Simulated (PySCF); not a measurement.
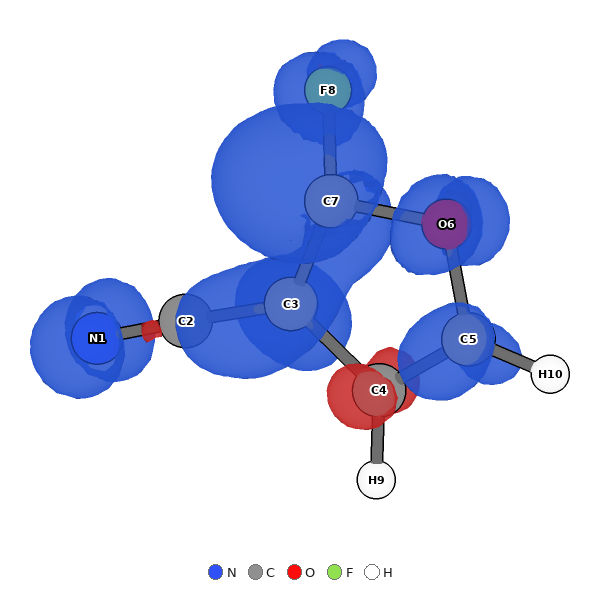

*C5H2FNO, charge −1, doublet, SMILES `[N-]=[C]c1ccoc1F`. Spin density ρα − ρβ at ±0.02 e/Å³ (blue: excess α, red: excess β).*

Computed with PySCF, ωB97X/aug-cc-pVDZ, geometry: GFN2-xTB. No frequency check shows the geometry to be a minimum. The stability of the open-shell solution wasn't checked. GFN2-xTB doesn't know the spin state, so this open-shell geometry is rough.

Geometry (Å), atoms numbered from 1:

```
N1      -3.0095   -0.0947    0.0333
C2      -1.8431   -0.1600    0.0463
C3      -0.4797   -0.2762    0.0311
C4       0.2596   -1.4778   -0.1596
C5       1.5759   -1.1762   -0.0761
O6       1.7915    0.1485    0.1819
C7       0.5140    0.7273    0.3696
F8       0.4754    1.9882   -0.2705
H9      -0.1580   -2.4478   -0.3684
H10      2.4532   -1.7944   -0.1534
```

### Give the atomic spin populations that go with this picture.

Hirshfeld spin populations: C7 +0.48, C3 +0.13, O6 +0.11, N1 +0.10 and F8 +0.09. ⟨S²⟩ = 0.76, against 0.75 for a pure state. The picture also shows regions of β spin from spin polarisation; the Hirshfeld sums, whose atoms overlap, net them against the α spin of neighbours.

Cost of the run: 2.4 min on 1 thread of Intel(R) Xeon(R) Processor @ 2.50GHz (Skylake/Cascade Lake), with other jobs on the host, peak memory 0.84 GiB.
